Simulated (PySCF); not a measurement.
**C₇H₁₁O (SMILES C[C]1CCC=COC1) (doublet): density, localisation and related maps**

Input file:

```
{"job": {"kind": "epr", "basis": "pcH-1"}, "charge": 0, "multiplicity": 2}
C      2.284508     0.283046    -0.626673
C      1.006322    -0.037490     0.058734
C      0.175298    -1.157209    -0.461424
C     -1.215225    -1.254555     0.168060
C     -2.048897    -0.025191    -0.087368
C     -1.693688     1.246655     0.053584
O     -0.542321     1.800471     0.496146
C      0.454365     0.915408     1.046393
H      2.165384     1.130598    -1.311771
H      2.637257    -0.568287    -1.204919
H      3.053850     0.566600     0.093353
H      0.060381    -1.046043    -1.550153
H      0.708228    -2.108155    -0.312398
H     -1.730374    -2.114246    -0.265303
H     -1.125490    -1.449272     1.240720
H     -3.049579    -0.205516    -0.450002
H     -2.386352     2.037690    -0.207581
H      0.004882     0.401362     1.906404
H      1.231645     1.593386     1.406737
```

Launched as:

```sh
OMP_NUM_THREADS=1 python probes_run.py task.json out
```

Geometry: GFN2-xTB.

Method: UKS B3LYP, pcH-1 on C H O, non-relativistic, mean-field spin-orbit, GIAO in PySCF 2.14.0, density-fitted response routines.

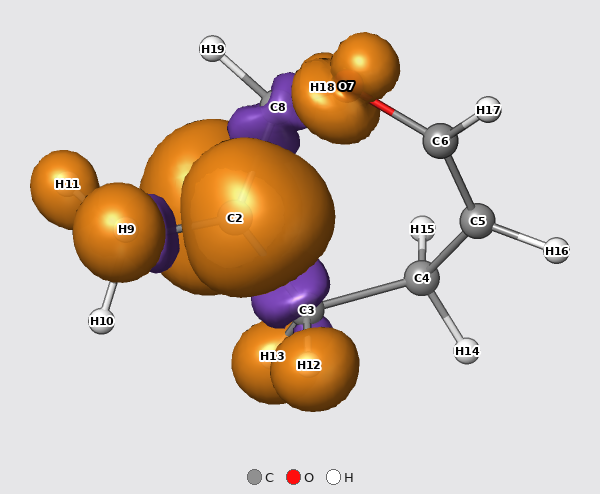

Figure 1. Isosurfaces of the spin density at +0.015 (orange) and −0.015 e/Å³ (purple), seen at a tilt.

Question: Describe the spin distribution.

Answer: The unpaired spin (1 electron) lies mostly on C2 (about 0.6), in electrons by Hirshfeld's partition.

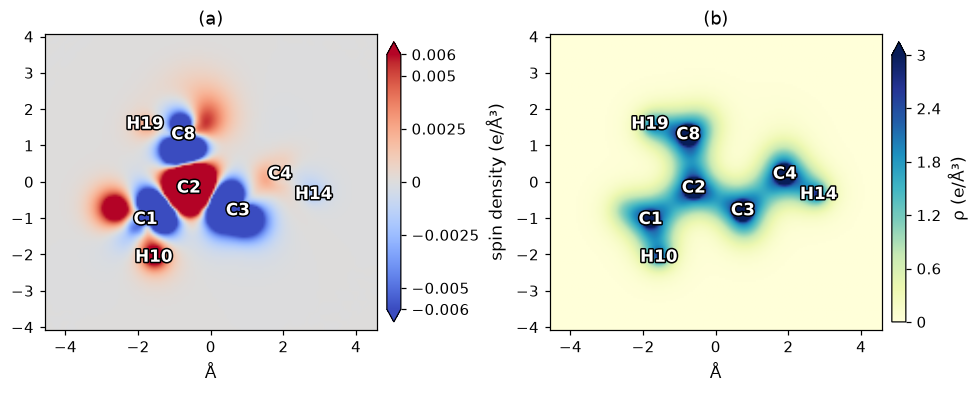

Figure 2. (a) spin density; (b) electron density on the plane of atoms C3, C4 and H14.

Question: Interpret the plot.

Answer: Atoms in the plane: C and H. C–H (1.09 Å): ρ is about 2 e/Å³ halfway. C–C (1.48 Å): the density is about 1.8 e/Å³ at the midpoint. C–C (1.53 Å): the density is about 1.6 e/Å³ at the midpoint.

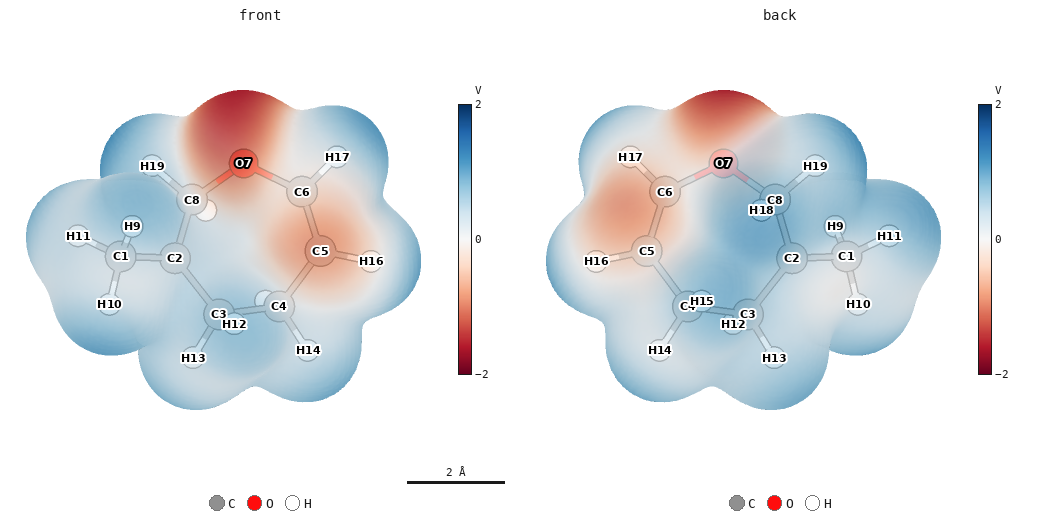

Figure 3. The electrostatic potential painted on the density surface at 0.004 e/bohr³, seen from the front and from behind; red is negative and blue positive.

Question: Where is the surface potential most negative and most positive?

Answer: The most negative region (about −1.6 V) lies over O7, the most positive (about +1.1 V) over H17 and H19. O7 is a likely acceptor of a hydrogen bond.

The PySCF run behind this (19 atoms in its input) took 73 s of wall time on one thread of Arm Neoverse V2, with a peak memory of 0.97 GiB. The host was shared with other jobs.
